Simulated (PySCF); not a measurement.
## CH7ClSi2: geometry relaxation

- system: CH7ClSi2
- method: PBE0-D3(BJ)/def2-SVP geometry optimisation, gas phase (PySCF 2.14.0)

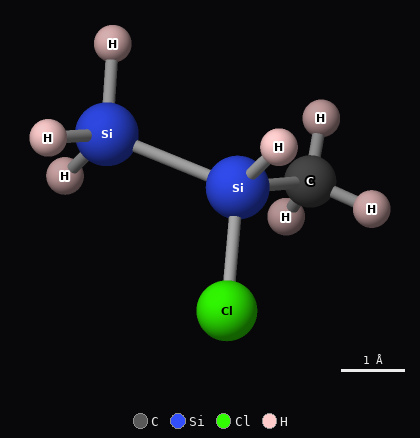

Fig. 1: The structure as given in the input (ball-and-stick view, seen at a tilt). Bond lengths as drawn: Cl–Si 2.04 Å, C–H 1.06 to 1.10 Å, C–Si 1.91 Å, H–Si 1.46 to 1.49 Å and Si–Si 2.30 Å.

**Key numbers**

- outcome: converged
- total energy: −1080.758040 hartree
- dipole moment: 1.86 D
- point group: C1
- hardware: 1 CPU thread, shared host
- wall time: 16 s
- peak memory: 0.43 GiB

**The input**
```
{"job": {"xc": "PBE0", "basis": "def2-SVP", "d3": "d3bj", "grid": 1, "shake": 0.01, "kind": "geom"}, "charge": 0, "multiplicity": 1}
C     -1.522230    -0.832010    -0.044550
Si    -0.404280     0.711170    -0.080430
Si     1.806220     0.146420     0.232050
Cl    -0.627250     1.614320    -1.898880
H     -1.496990    -1.318810     0.900610
H     -1.265180    -1.521970    -0.815460
H     -2.570710    -0.536360    -0.225580
H     -0.915400     1.690570     0.885760
H      2.000910    -0.478290     1.570710
H      2.319630    -0.804770    -0.748810
H      2.713390     1.303890     0.208930
```

The first line tells a small driver script what to run in PySCF; the rest is the geometry in Å.

Launched with:
```bash
OMP_NUM_THREADS=1 python <driver script> task.json out
```

**What the program printed**
```
step   0  E = -1080.75251237  max force = 0.034982
step   1  E = -1080.75758577  max force = 0.007293
step   2  E = -1080.75793574  max force = 0.003309
step   3  E = -1080.75802880  max force = 0.000605
step   4  E = -1080.75803722  max force = 0.000466
step   5  E = -1080.75804090  max force = 0.000703
step   6  E = -1080.75803877  max force = 0.000514
step   7  E = -1080.75803882  max force = 0.000180
step   8  E = -1080.75804045  max force = 0.000135
optimisation converged
```

**Trajectory as extended XYZ (Å, eV, eV/Å), 9 frames, from step=0 to step=8**
```
11
Properties=species:S:1:pos:R:3:forces:R:3 step=0 energy=-29408.77381
C    -1.5222   -0.8320   -0.0445   -0.3767   1.7988  -0.3884
Si   -0.4043    0.7112   -0.0804   -0.7908  -1.0118   0.2176
Si    1.8062    0.1464    0.2321    0.3411   0.0709   0.5967
Cl   -0.6272    1.6143   -1.8989    0.0144   0.3451  -0.8227
H    -1.4970   -1.3188    0.9006    0.1732  -0.6605   1.2494
H    -1.2652   -1.5220   -0.8155    0.4573  -0.8406  -0.8681
H    -2.5707   -0.5364   -0.2256    0.1062   0.1182   0.0114
H    -0.9154    1.6906    0.8858    0.0055   0.2700   0.4722
H     2.0009   -0.4783    1.5707   -0.1314  -0.1059   0.1766
H     2.3196   -0.8048   -0.7488    0.0326  -0.4692  -0.5721
H     2.7134    1.3039    0.2089    0.1685   0.4850  -0.0727
11
Properties=species:S:1:pos:R:3:forces:R:3 step=1 energy=-29408.91186
C    -3.0286   -0.3851   -0.3128    0.0715  -0.3085   0.0681
Si   -1.8240    1.0437   -0.2838    0.0336   0.3337  -0.2888
Si    0.4185    0.4486    0.0711   -0.1190  -0.1092  -0.0719
Cl   -1.9076    2.0056   -2.1650    0.0272  -0.1852   0.3750
H    -3.0252   -0.9175    0.6591    0.0107   0.1069  -0.1831
H    -2.7671   -1.1079   -1.1080   -0.0142   0.1289   0.1443
H    -4.0493   -0.0231   -0.5042   -0.0197   0.0419   0.0001
H    -2.2235    2.0510    0.7518   -0.0366  -0.0420  -0.0822
H     0.5393   -0.2041    1.4127    0.0397   0.0047   0.0146
H     0.8468   -0.5294   -0.9777    0.0223   0.0279   0.0216
H     1.2976    1.6550    0.0228   -0.0155   0.0010   0.0021
11
Properties=species:S:1:pos:R:3:forces:R:3 step=2 energy=-29408.92138
C    -3.0204   -0.3848   -0.3098   -0.0027  -0.0829   0.0238
Si   -1.8265    1.0525   -0.2835    0.0114   0.1642  -0.1700
Si    0.4081    0.4415    0.0687   -0.0529  -0.0553  -0.0036
Cl   -1.9034    2.0023   -2.1550    0.0198  -0.0855   0.1701
H    -3.0155   -0.9093    0.6598    0.0006   0.0185  -0.0187
H    -2.7484   -1.1047   -1.0969    0.0050   0.0157   0.0148
H    -4.0423   -0.0264   -0.5067    0.0044   0.0041   0.0011
H    -2.2421    2.0588    0.7406   -0.0192  -0.0002  -0.0160
H     0.5415   -0.2102    1.4106    0.0221   0.0044  -0.0011
H     0.8408   -0.5314   -0.9810    0.0042   0.0075  -0.0015
H     1.2852    1.6486    0.0193    0.0073   0.0094   0.0011
11
Properties=species:S:1:pos:R:3:forces:R:3 step=3 energy=-29408.92392
C    -3.0135   -0.3859   -0.3064   -0.0012   0.0311   0.0011
Si   -1.8301    1.0632   -0.2849   -0.0180   0.0047  -0.0145
Si    0.3986    0.4375    0.0685    0.0046   0.0025   0.0214
Cl   -1.8956    1.9993   -2.1502    0.0082  -0.0017  -0.0089
H    -3.0079   -0.9022    0.6658   -0.0003  -0.0091   0.0296
H    -2.7299   -1.1066   -1.0867    0.0074  -0.0182  -0.0183
H    -4.0370   -0.0360   -0.5102   -0.0022  -0.0100  -0.0019
H    -2.2597    2.0718    0.7299   -0.0024   0.0039   0.0037
H     0.5441   -0.2157    1.4084    0.0048  -0.0001  -0.0036
H     0.8282   -0.5314   -0.9856   -0.0080  -0.0011  -0.0086
H     1.2797    1.6428    0.0176    0.0071  -0.0020   0.0001
11
Properties=species:S:1:pos:R:3:forces:R:3 step=4 energy=-29408.92415
C    -3.0111   -0.3862   -0.3047    0.0002   0.0203  -0.0019
Si   -1.8320    1.0668   -0.2864   -0.0125  -0.0121   0.0137
Si    0.3960    0.4382    0.0699    0.0076   0.0092   0.0124
Cl   -1.8922    1.9969   -2.1536    0.0051   0.0050  -0.0240
H    -3.0050   -0.8983    0.6702    0.0003  -0.0026   0.0136
H    -2.7227   -1.1090   -1.0819    0.0027  -0.0098  -0.0050
H    -4.0360   -0.0421   -0.5119   -0.0008  -0.0083  -0.0013
H    -2.2655    2.0770    0.7254   -0.0003   0.0032  -0.0008
H     0.5441   -0.2173    1.4082    0.0003  -0.0010  -0.0020
H     0.8204   -0.5299   -0.9874   -0.0067  -0.0011  -0.0050
H     1.2812    1.6408    0.0184    0.0041  -0.0029   0.0002
11
Properties=species:S:1:pos:R:3:forces:R:3 step=5 energy=-29408.92424
C    -3.0064   -0.3868   -0.3006    0.0009  -0.0053  -0.0037
Si   -1.8358    1.0732   -0.2901    0.0037  -0.0197   0.0362
Si    0.3912    0.4416    0.0734    0.0052   0.0109  -0.0074
Cl   -1.8842    1.9883   -2.1646   -0.0003   0.0046  -0.0241
H    -2.9998   -0.8886    0.6805    0.0002   0.0063  -0.0088
H    -2.7079   -1.1159   -1.0691   -0.0021   0.0029   0.0127
H    -4.0339   -0.0559   -0.5160    0.0002   0.0004  -0.0004
H    -2.2771    2.0887    0.7133    0.0004   0.0033  -0.0094
H     0.5417   -0.2196    1.4083   -0.0052  -0.0013   0.0013
H     0.8038   -0.5257   -0.9900   -0.0006  -0.0002   0.0030
H     1.2854    1.6376    0.0210   -0.0023  -0.0019   0.0007
11
Properties=species:S:1:pos:R:3:forces:R:3 step=6 energy=-29408.92419
C    -3.0044   -0.3874   -0.2979   -0.0004  -0.0111  -0.0020
Si   -1.8372    1.0753   -0.2925    0.0082  -0.0140   0.0264
Si    0.3894    0.4442    0.0754    0.0013   0.0057  -0.0121
Cl   -1.8796    1.9798   -2.1729   -0.0020  -0.0002  -0.0135
H    -2.9989   -0.8823    0.6868   -0.0011   0.0064  -0.0105
H    -2.7007   -1.1212   -1.0600   -0.0023   0.0052   0.0131
H    -4.0325   -0.0624   -0.5189    0.0017   0.0039  -0.0003
H    -2.2828    2.0957    0.7039    0.0004   0.0035  -0.0102
H     0.5391   -0.2193    1.4092   -0.0049  -0.0003   0.0026
H     0.7975   -0.5232   -0.9898    0.0026   0.0002   0.0054
H     1.2870    1.6375    0.0229   -0.0036   0.0007   0.0011
11
Properties=species:S:1:pos:R:3:forces:R:3 step=7 energy=-29408.92419
C    -3.0038   -0.3881   -0.2958   -0.0014  -0.0092   0.0020
Si   -1.8373    1.0749   -0.2947    0.0076  -0.0017   0.0030
Si    0.3891    0.4467    0.0769   -0.0024  -0.0017  -0.0089
Cl   -1.8761    1.9699   -2.1808   -0.0018  -0.0068   0.0013
H    -3.0007   -0.8773    0.6916   -0.0025   0.0037  -0.0043
H    -2.6975   -1.1262   -1.0523   -0.0005   0.0025   0.0064
H    -4.0315   -0.0650   -0.5214    0.0015   0.0049  -0.0010
H    -2.2859    2.1007    0.6946    0.0004   0.0036  -0.0072
H     0.5366   -0.2164    1.4111   -0.0022   0.0014   0.0025
H     0.7970   -0.5219   -0.9873    0.0043   0.0005   0.0050
H     1.2871    1.6395    0.0241   -0.0031   0.0029   0.0012
11
Properties=species:S:1:pos:R:3:forces:R:3 step=8 energy=-29408.92423
C    -3.0045   -0.3883   -0.2957   -0.0013  -0.0033   0.0026
Si   -1.8368    1.0737   -0.2949    0.0044  -0.0003  -0.0030
Si    0.3898    0.4471    0.0770   -0.0022  -0.0031  -0.0053
Cl   -1.8760    1.9673   -2.1820   -0.0010  -0.0070   0.0028
H    -3.0025   -0.8771    0.6917   -0.0029   0.0017   0.0013
H    -2.6989   -1.1270   -1.0517    0.0005  -0.0008   0.0016
H    -4.0316   -0.0636   -0.5218    0.0015   0.0033  -0.0013
H    -2.2852    2.1004    0.6934    0.0006   0.0043  -0.0058
H     0.5367   -0.2148    1.4120   -0.0010   0.0022   0.0019
H     0.7998   -0.5220   -0.9858    0.0036   0.0002   0.0036
H     1.2861    1.6410    0.0238   -0.0021   0.0029   0.0016
```

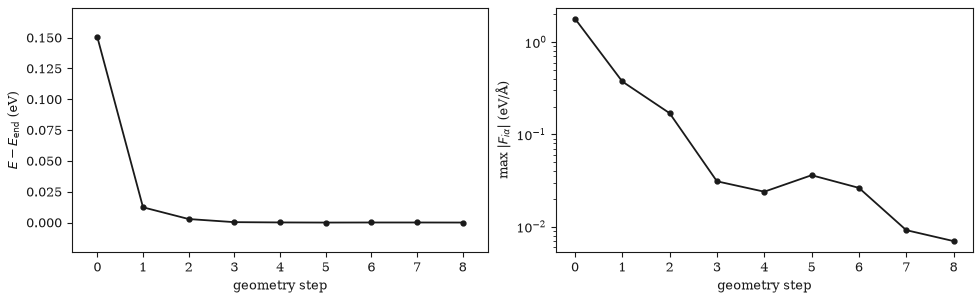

Fig. 2: Progress of the relaxation, step by step (steps are counted from 0).

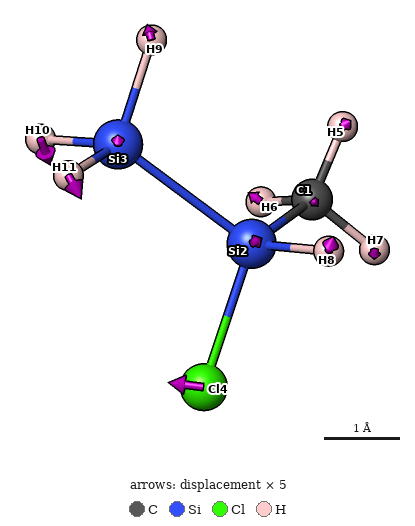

Fig. 3: The starting structure with the displacements as pink arrows, magnified 5 times (ball-and-stick view, seen at a tilt). The two geometries are laid on each other by the best rigid fit. The largest move after the best rigid fit is that of Cl4, 0.100 Å. Largest moves by element: Cl 0.100 Å, H 0.096 Å, Si 0.039 Å, C 0.026 Å. Distances before and after: Si2–Cl4 2.043 → 2.088 Å, Si2–Si3 2.303 → 2.343 Å, C1–H5 1.063 → 1.102 Å, Si3–H10 1.460 → 1.496 Å. Among the angles that change: Si2–Si3–H10 114.0° → 108.7°, H9–Si3–H11 105.3° → 109.0°, Si3–Si2–Cl4 109.5° → 106.0°. The energy falls by 0.150 eV in 8 geometry steps. The largest force component goes from 1.8 to 0.007 eV/Å. (Atoms are counted from 1 in the order of the input.)

Hardware used: one thread of AMD EPYC 9R45. The machine was shared with other jobs.
